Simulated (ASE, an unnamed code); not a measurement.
# Pb(100)/Ir(100) interface (55 atoms): cheaper and dearer calculations compared, part 2 of 3

Aim: see how far forces and energy of Pb(100)/Ir(100) interface (55 atoms) move when the settings change, and what each change costs. A setting counts as converged where the r.m.s. difference of forces stays under 1 % of the r.m.s. force.

unnamed code; Kohn-Sham DFT, PBE, PAW (set soft_2), plane waves.

The cell: 16 Pb and 39 Ir. The host structure and its lattice constant were typed by rule, without a check against the phase diagram. Beside vacuum, support functions can miss their usual error bounds without a warning. The levels lack spin–orbit coupling.

So far. Step 3 (Support functions low): Forces differ from the reference by 1.7 meV/Å r.m.s., 0.48 % of their size, within a tolerance of 1 %; the energy by -2.1 meV/atom. Step 4 (Support functions high): Forces differ from the reference by 1.0 meV/Å r.m.s., 0.29 % of their size, well within a tolerance of 1 %; the energy by -2.3 meV/atom. It took 11 min and 24 cycles; the reference's time can't be set against it, since the two runs asked for unlike analyses.

## Step 5: Cutoff 500 eV

The basis is enlarged, to see how much basis error the reference still holds. It goes from 420 to 500 eV.

This step: Kohn-Sham DFT, PBE, PAW (set soft_2), plane waves (unnamed code).

input.yaml reads:

```yaml
crystal:
  lattice:
    - [9.8438, 0.0, 0.0]
    - [0.0, 9.8438, 0.0]
    - [0.0, 0.0, 21.13748]
  atoms:
    [... the 55 atom lines of step 2 ...]
kpoints:
  mp_grid: { grid: [2, 2, 1] }
hamiltonian:
  xc: pbe
scf:
  occupations: { method: cold, width: 0.15 }
output:
  forces: true
  populations: intrinsic
  dos:
    method: { smearing: { sigma: 0.15 } }
    de: 0.1
    projected:
      site_lists:
        Ir: [16, 17, 18, 19, 20, 21, 22, 23, 24, 25, 26, 27, 28, 29, 30, 31, 32, 33, 34, 35, 36, 37, 38, 39, 40, 41, 42, 43, 44, 45, 46, 47, 48, 49, 50, 51, 52, 53, 54]
        Pb: [0, 1, 2, 3, 4, 5, 6, 7, 8, 9, 10, 11, 12, 13, 14, 15]
  eigenvalues: true
basis:
  ecutwfc: "500 eV"
```

The run is started by

```bash
dft run input.yaml --threads 8 --pin off --max-ram 15872MiB --backend cpu --events-out ev --progress --plain --runs-dir out
```

Numbers of over 12 decimals in the logs are rounded to 6 here.

What it wrote:

```text
[...]
Crystal: 55 atoms, lattice volume = 2048.230 Å³
Basis set: ecut = 500 eV, 52009 PW (Γ), exchange–correlation on 144×144×320 points (8 copies of the dense FFT grid, shifted against one another)
Bands: 533, of which v1, the nominal top of the filled ones, is band 444 counted from 1 (443 counted from 0)
Symmetry: 1 space group operations
[...]
k-points: 4
[...]
SCF iter   1: F=—  HF=-655951.267700 eV  |F-HF|=—  |Δ(HF+E_count)|=         —  Δρ=1.06e-2  dr2=2.60e1  ethr=1.77e-3  ⟨swp⟩=7.2  Hψ=8754  notcnv=0  defer=8
[...]
SCF iter  10: F=—  HF=-655950.649403 eV  |F-HF|=—  |Δ(HF+E_count)|=   5.32e-8  S|Δr|=    0.00e0  Δρ=1.49e-6  dr2=1.25e-7  ethr=6.50e-11  ⟨swp⟩=2.2  Hψ=2894  notcnv=0  defer=47
SCF iter  11: F=-655950.649403 eV  HF=-655950.649403 eV  |F-HF|=1.51e-8  |Δ(HF+E_count)|=   2.40e-8  S|Δr|=    0.00e0  Δρ=3.94e-7  dr2=1.18e-8  ethr=1.13e-11  ⟨swp⟩=13.8  Hψ=9074  notcnv=0
SCF 1 converged in 11 iterations: F = -655950.649403 eV  dr2 = 1.18e-8
[...]
SCF converged after 11 iterations
[...]
Free energy (F): -655950.649403 eV
[...]
Internal energy: -655950.554121 eV  (E = F + TS)
E sigma→0 (E₀):  -655950.617642 eV
Entropy (-TS):   -0.095282 eV (-1.732 meV/atom)
Fermi energy:    7.189977 eV
[...]
Σ components = -655950.649403   (vs F -655950.649403, Δ=0.00e0)
--- Forces (eV/Å), atoms counted from 1 ---
  atom   1  Pb    -0.04211203    -0.02868109     0.11980611
  atom   2  Pb     0.00023017     0.01931475     0.92365406
  atom   3  Pb     0.02206615    -0.06745114     0.12150618
  atom   4  Pb     0.03345946    -0.06025198     0.96186216
[...]
atom  55  Ir     0.14474601    -0.38969405    -0.83448073
  max |Σ_I F_I| component: 1.89e-5 eV/Å
--- Band table (eV) ---
[...]
--- intrinsic populations: 55 sites ---
  site symbol       q [e]
     0     Pb     13.9976
     1     Pb     14.1090
     2     Pb     13.9632
[...]
54     Ir     17.0720
  spilling = 0.000000 (of n_electrons = 887.000000)
```

Elapsed: 2.8 min, on 8 threads of Arm Neoverse V1, shared host; peak memory 12 GiB.

Forces differ from the reference by 0.90 meV/Å r.m.s., 0.25 % of their size, well within a tolerance of 1 %; the energy by -1.8 meV/atom.

## Step 6: Γ point alone

Γ alone is the cheapest sampling; it is sound only if the cell is large enough.

input.yaml, the sections that differ from step 5:

```yaml
kpoints:
  mp_grid: { grid: [1, 1, 1] }
output:
  forces: true
  populations: true
  dos:
    method: { smearing: { sigma: 0.1 } }
    de: 0.1
    projected:
      site_lists:
        Ir: [16, 17, 18, 19, 20, 21, 22, 23, 24, 25, 26, 27, 28, 29, 30, 31, 32, 33, 34, 35, 36, 37, 38, 39, 40, 41, 42, 43, 44, 45, 46, 47, 48, 49, 50, 51, 52, 53, 54]
        Pb: [0, 1, 2, 3, 4, 5, 6, 7, 8, 9, 10, 11, 12, 13, 14, 15]
  eigenvalues: true
# crystal, hamiltonian, scf: as in step 5
# basis: removed
```

What it wrote:

```text
[...]
Crystal: 55 atoms, lattice volume = 2048.230 Å³
Basis set: ecut = 420 eV, 40003 PW (Γ), exchange–correlation on 144×144×288 points (8 copies of the dense FFT grid, shifted against one another)
Bands: 533, of which v1, the nominal top of the filled ones, is band 444 counted from 1 (443 counted from 0)
Symmetry: 1 space group operations
[...]
k-points: 1
[...]
SCF iter   1: F=—  HF=-655949.145604 eV  |F-HF|=—  |Δ(HF+E_count)|=         —  Δρ=1.13e-2  dr2=2.51e1  ethr=1.77e-3  ⟨swp⟩=7.0  Hψ=2142  notcnv=0  defer=1
[...]
SCF iter  14: F=-655948.282471 eV  HF=-655948.282471 eV  |F-HF|=1.66e-8  |Δ(HF+E_count)|=   1.48e-8  S|Δr|=    0.00e0  Δρ=6.06e-7  dr2=1.98e-8  ethr=1.13e-11  ⟨swp⟩=14.0  Hψ=2671  notcnv=0
SCF 1 converged in 14 iterations: F = -655948.282471 eV  dr2 = 1.98e-8
[...]
SCF converged after 14 iterations
[...]
Free energy (F): -655948.282471 eV
[...]
Internal energy: -655948.058940 eV  (E = F + TS)
E sigma→0 (E₀):  -655948.207960 eV
Entropy (-TS):   -0.223531 eV (-4.064 meV/atom)
Fermi energy:    7.253623 eV
[...]
--- Forces (eV/Å), atoms counted from 1 ---
  atom   1  Pb    -0.11802920    -0.18559660     0.75003827
  atom   2  Pb    -0.03827470     0.04090047     0.69840229
  atom   3  Pb    -0.05442504    -0.07901202     0.76653281
  atom   4  Pb     0.08574872     0.00780612     0.69752112
  atom   5  Pb    -0.02914209     0.13911890     0.78562697
  atom   6  Pb    -0.11986342     0.07151825     0.84399479
  atom   7  Pb     0.11144359     0.16012127     0.70429365
  atom   8  Pb    -0.12176729     0.12192853     0.06015711
  atom   9  Pb     0.12678969    -0.27866363     0.69880648
  atom  10  Pb     0.12802428     0.00899123     0.23907448
  atom  11  Pb    -0.15445749     0.02917940     0.63662931
  atom  12  Pb     0.04609017    -0.13517070     0.84755730
  atom  13  Pb     0.24984470     0.11359532     0.70305613
  atom  14  Pb    -0.13061529    -0.02596273     0.46693649
[...]
atom  54  Ir    -0.58683088    -0.26824113    -0.24848106
  atom  55  Ir     0.20359809    -0.50258745    -0.74086668
  max |Σ_I F_I| component: 2.18e-5 eV/Å
--- Band table (eV) ---
[...]
--- Löwdin populations: 55 sites ---
  site symbol       q [e]
     0     Pb     13.9486
     1     Pb     14.0540
     2     Pb     13.8939
[...]
54     Ir     16.9222
  spilling = 0.008433 (of n_electrons = 887.000000)
```

Run time: 31 s. Hardware: 8 threads; peak memory 3 GiB; 3.9 min of CPU time.

Forces differ from the reference by 166 meV/Å r.m.s., 46 % of their size, far over a tolerance of 1 %; the energy by +41 meV/atom. The setting is coarser than the default on purpose.

## Step 7: With scf.occupations.width = 0.3

Changed here: scf.occupations.width = 0.3.

input.yaml, the sections that differ from step 6:

```yaml
kpoints:
  mp_grid: { grid: [2, 2, 1] }
scf:
  occupations: { method: cold, width: 0.3 }
output:
  forces: true
  populations: true
  dos:
    method: { smearing: { sigma: 0.08 } }
    de: 0.1
    projected:
      site_lists:
        Ir: [16, 17, 18, 19, 20, 21, 22, 23, 24, 25, 26, 27, 28, 29, 30, 31, 32, 33, 34, 35, 36, 37, 38, 39, 40, 41, 42, 43, 44, 45, 46, 47, 48, 49, 50, 51, 52, 53, 54]
        Pb: [0, 1, 2, 3, 4, 5, 6, 7, 8, 9, 10, 11, 12, 13, 14, 15]
  eigenvalues: true
# crystal, hamiltonian: as in step 6
```

What it wrote:

```text
[...]
Crystal: 55 atoms, lattice volume = 2048.230 Å³
Basis set: ecut = 420 eV, 40003 PW (Γ), exchange–correlation on 144×144×288 points (8 copies of the dense FFT grid, shifted against one another)
Bands: 533, of which v1, the nominal top of the filled ones, is band 444 counted from 1 (443 counted from 0)
Symmetry: 1 space group operations
[...]
k-points: 4
[...]
SCF iter   1: F=—  HF=-655951.202082 eV  |F-HF|=—  |Δ(HF+E_count)|=         —  Δρ=1.02e-2  dr2=2.69e1  ethr=1.77e-3  ⟨swp⟩=6.8  Hψ=8393  notcnv=0
[...]
SCF iter  10: F=-655950.606635 eV  HF=-655950.606635 eV  |F-HF|=2.74e-8  |Δ(HF+E_count)|=   1.55e-7  S|Δr|=    0.00e0  Δρ=8.31e-7  dr2=4.00e-8  ethr=1.13e-11  ⟨swp⟩=13.8  Hψ=10377  notcnv=0
SCF 1 converged in 10 iterations: F = -655950.606635 eV  dr2 = 4.00e-8
[...]
SCF converged after 10 iterations
[...]
Free energy (F): -655950.606635 eV
[...]
Internal energy: -655950.595343 eV  (E = F + TS)
E sigma→0 (E₀):  -655950.602871 eV
Entropy (-TS):   -0.011292 eV (-0.205 meV/atom)
Fermi energy:    7.172425 eV
[...]
--- Forces (eV/Å), atoms counted from 1 ---
  atom   1  Pb    -0.03387098    -0.03087500     0.10824458
  atom   2  Pb     0.00788004     0.01957499     0.93773741
  atom   3  Pb     0.01950360    -0.06587291     0.12444981
  atom   4  Pb     0.02900308    -0.04760430     0.97306371
  atom   5  Pb     0.01190500     0.14180005     0.09455741
  atom   6  Pb    -0.11318645     0.09489526     1.03482651
  atom   7  Pb     0.05410759    -0.01691253     0.16095260
  atom   8  Pb    -0.18963670     0.04671792     0.42940035
  atom   9  Pb    -0.00388043    -0.09547501     0.10011126
  atom  10  Pb     0.12538543     0.07926964     0.61229176
  atom  11  Pb    -0.03533065    -0.03634277     0.06812102
  atom  12  Pb     0.04789110    -0.12204485     1.12531665
  atom  13  Pb     0.01898394     0.08409210     0.10785533
  atom  14  Pb    -0.00123410    -0.00544339     0.79482675
[...]
atom  54  Ir    -0.51058932    -0.20892986    -0.10590487
  atom  55  Ir     0.15332421    -0.38607890    -0.79218253
  max |Σ_I F_I| component: 3.09e-5 eV/Å
--- Band table (eV) ---
[...]
--- Löwdin populations: 55 sites ---
  site symbol       q [e]
     0     Pb     13.9486
     1     Pb     14.0523
     2     Pb     13.9199
[...]
54     Ir     16.9024
  spilling = 0.008177 (of n_electrons = 887.000000)
```

It took 2.2 min on 8 threads; peak memory 10 GiB; 17 min of CPU time.

Forces differ from the reference by 25 meV/Å r.m.s., 7.0 % of their size, far over a tolerance of 1 %; the energy by -1.0 meV/atom.

## Step 8: What each setting buys

Each row is set against the plane-wave reference (Kohn-Sham DFT, PBE, PAW (set soft_2), plane waves; r.m.s. force component 0.362 eV/Å). Energies are set beside the reference only for runs with its functional, potentials and electron count. Times are for 8 threads of Arm Neoverse V1, shared host. The reference's time includes the DOS and grids, which some other runs skip.

```csv
run,"Δ force, r.m.s. (meV/Å)",share of r.m.s. force (%),Δ energy (meV/atom),cycles,time,host memory (GiB)
reference,-,-,-,11,2.5 min,10
support functions low,1.74,0.481,-2.14,14,95 s,4.0
support functions high,1.04,0.288,-2.30,24,11 min,8.7
cutoff 500 eV,0.898,0.248,-1.80,11,2.8 min,12
Γ point alone,166,46.0,41.2,14,31 s,3.0
scf.occupations.width = 0.3,25.3,6.99,-1.02,10,2.2 min,10
```

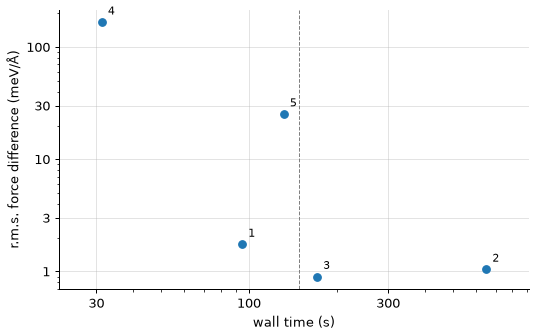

Force difference from the reference against wall time; the dashed line marks the reference's time. Points: 1 support functions low; 2 support functions high; 3 cutoff 500 eV; 4 Γ point alone; 5 scf.occupations.width = 0.3.

## Step 9: What the reference run shows

The comparisons rest on this run, so its electronic structure is set out here.

Length of the force by element:

```csv
element,coordination,atoms,mean length of the force (eV/Å),spread,least,most
Ir,all,39,0.574,0.264,0.134,1.13
Pb,all,16,0.488,0.376,0.0972,1.12
```

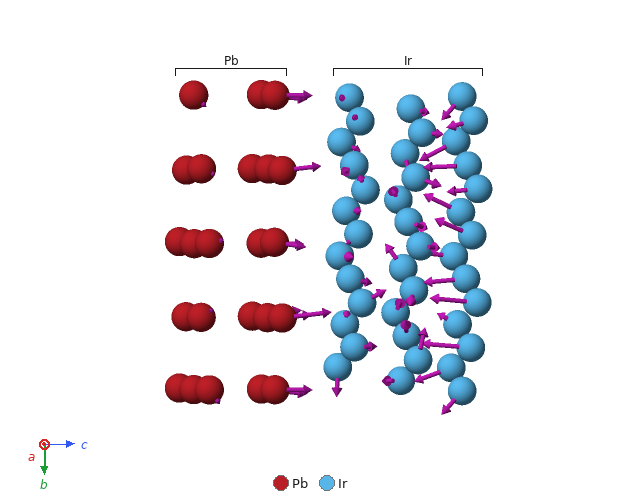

Forces as arrows; the longest in the cell is 1.13 eV/Å. Some periodic images of atoms are drawn too.

Intrinsic-atomic-orbital charges by element:

```csv
element,coordination,atoms,mean charge (e),spread,least,most
Ir,all,39,0.0185,0.07,-0.074,0.116
Pb,all,16,-0.0451,0.0517,-0.123,0.0368
```

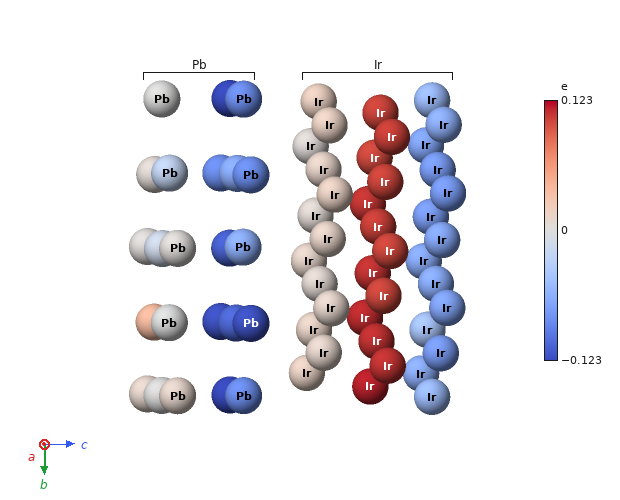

Atoms coloured by intrinsic-atomic-orbital charge. Some periodic images of atoms are drawn too.

By region:

```csv
region,atoms,mean length of the force (eV/Å),net charge (e)
Pb,16,0.488,-0.72
Ir,39,0.574,0.72
```

States in the cell by windows of 1 eV, zero at the Fermi level; the larger projections on atomic orbitals stand beside the total:

```csv
from (eV),to (eV),total,Ir d,Pb p,Ir s,Pb s
-10,-9,6.1,0.1,1.0,2.3,2.7
-9,-8,10.3,0.2,1.4,2.2,6.4
-8,-7,22.6,3.5,1.5,6.3,11.0
-7,-6,42.9,30.1,0.2,8.8,3.3
-6,-5,38.3,32.7,0.1,4.5,0.3
-5,-4,36.8,33.9,0.3,1.6,0.1
-4,-3,59.9,53.6,2.3,2.4,0.2
-3,-2,68.6,53.9,9.5,3.2,0.6
-2,-1,61.5,47.6,8.5,2.9,0.8
-1,0,62.9,49.2,8.6,2.3,1.1
0,1,64.4,50.8,7.2,3.4,0.7
1,2,31.7,14.7,11.3,3.2,0.7
2,3,28.3,6.8,12.5,5.1,0.5
3,4,22.3,2.6,9.5,3.3,0.3
```

The curve was stored every 0.10 eV, coarse against its broadening of 0.08 eV, so these counts are rough.

Between -26 and -10 eV lie 164 more states.

The stored curve holds about 574 of the 887 electrons; the rest, give or take the few that broadening carries across the Fermi level, lie in deeper levels below its range.

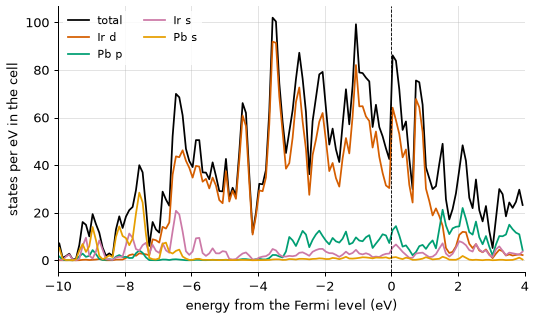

Total and projected density of states, with the broadening of the input.

The levels nearest the highest filled one (over half full), pooled over k-points and spins:

```csv
level less the highest filled one (eV),occupation
-0.0368,2.01
-0.0323,1.99
-0.0313,1.98
-0.0234,1.94
-0.0037,1.81
0,1.78
0.0944,0.885
0.100,0.832
0.104,0.794
0.105,0.784
0.109,0.748
0.113,0.715
```

Planar average of the electrostatic potential energy along the normal, with the Fermi level as zero, after a running mean with a triangular window 4 Å wide at its base:

```csv
height (Å),potential energy (eV)
0.0,4.57
0.9,4.42
1.6,4.28
2.5,4.08
3.4,3.57
4.3,1.39
5.0,-1.89
5.9,-4.98
6.8,-5.39
7.5,-5.26
8.4,-5.25
9.2,-4.24
10.1,-5.37
10.9,-8.73
11.7,-12.37
12.6,-13.19
13.5,-13.21
14.2,-12.86
15.1,-10.74
16.0,-4.80
16.7,0.69
17.6,4.44
18.5,4.97
19.4,4.88
20.1,4.75
21.0,4.60
```

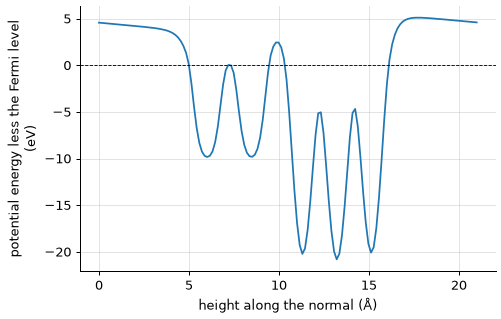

Planar average of the electrostatic potential energy; the dashed line is the Fermi level.

(Part 2 of 3 ends here.)

[Logs are printed without paths, hosts, clocks, repeated set-up lines and the standing remarks that a program may print on its own settings, such as how far it seeks lower states.]

[Hosts, paths, dates, database ids (printed as entryN), source tags and the programs' standing remarks are cut or masked in the printed files.]
